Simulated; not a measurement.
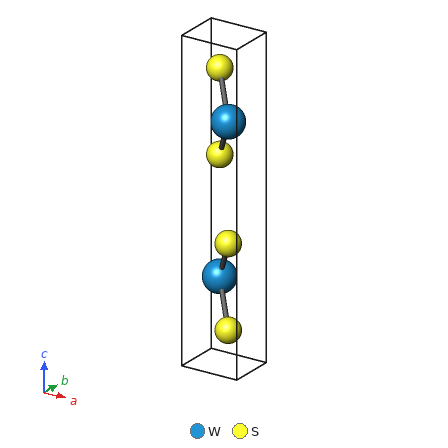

System: WS₂, space group P6_3/mmc (No. 194) (cell built by us, not taken from a database). The picture shows the cell.

Structure:
```yaml
crystal:
  lattice:
    - [3.07485, 0.00000, 0.00000]
    - [-1.53742, 2.66290, 0.00000]
    - [0.00000, 0.00000, 12.11634]
  atoms:
    - { symbol: W, position: [0.33333, 0.66667, 0.25000] }
    - { symbol: W, position: [0.66667, 0.33333, 0.75000] }
    - { symbol: S, position: [0.66667, 0.33333, 0.38126] }
    - { symbol: S, position: [0.66667, 0.33333, 0.11874] }
    - { symbol: S, position: [0.33333, 0.66667, 0.88126] }
    - { symbol: S, position: [0.33333, 0.66667, 0.61874] }
```

Computed with an electronic-structure code: Born effective charges by linear response at the zone centre, in units of the proton charge, Cartesian axes of the given cell; DFT, r2SCAN, plane waves, PAW. Level: r2SCAN, no spin polarisation.

periodic directions 3; potentials PAW; wave cutoff 500 eV; k mesh 9×9×2.

What does the calculation give for the mean Born effective charge of each atom? The cases: W 1; W 2; S 1; S 2; S 3; S 4.

W 1 and W 2 share the largest size, 0.48 e, and the charges add up to 0.00 e. The diagonal components of each atom differ by at most 0.12 e.

```csv
atom,mean Born effective charge (e),Born charge xx (e),Born charge zz (e)
W 1,-0.483,-0.524,-0.401
W 2,-0.483,-0.524,-0.401
S 1,0.242,0.262,0.201
S 2,0.242,0.262,0.201
S 3,0.242,0.262,0.201
S 4,0.242,0.262,0.201
```

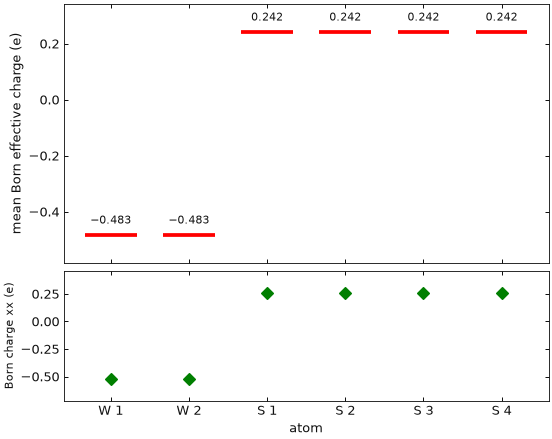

Caveats: empty bands loosely converged; reference bands not vouched for.

Timing: the run behind this (6 atoms in its input) took 55 s of wall time on one NVIDIA H100 GPU, with 2 threads of AMD EPYC 7R13 (Zen 3). The host was shared, so the time is rough. The program was a development build.
